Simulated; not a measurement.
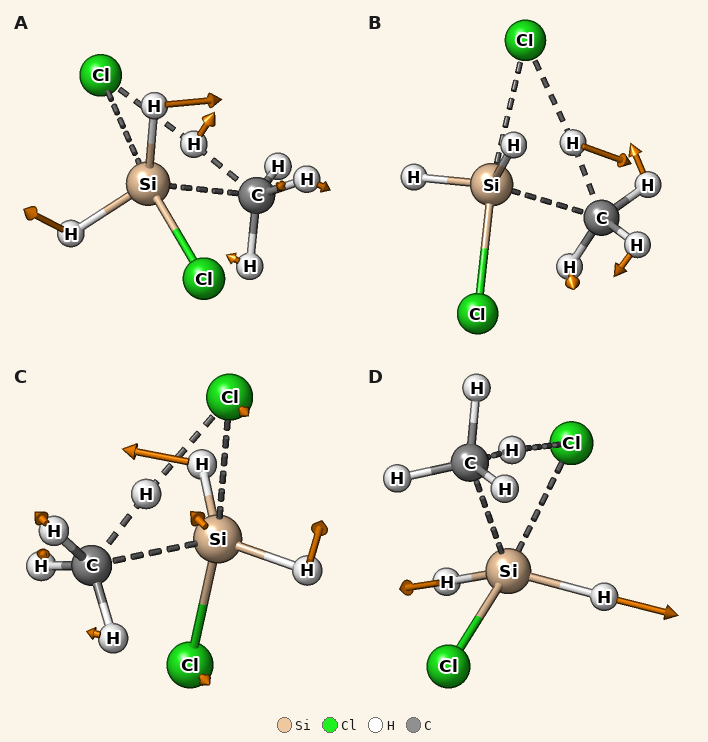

4 normal modes of one molecule or complex, as arrows. Broken sticks mark bonds that form or break. Harmonic vibrations computed with RKS PBE0-D4/def2-TZVP at a stationary point of the same level. It is a saddle point of order 1.

Match the panels to the wavenumbers 158 cm⁻¹, 536 cm⁻¹, 1636 cm⁻¹, 2301 cm⁻¹.

Answer. A: 536 cm⁻¹
B: 1636 cm⁻¹
C: 158 cm⁻¹
D: 2301 cm⁻¹

Time and hardware: a run of the PBE0-D4/def2-TZVP vibrational analysis behind this (10 atoms in its input) took 2 min on 4 threads of Arm Neoverse V1. The host was shared with other jobs. The program was a development build.
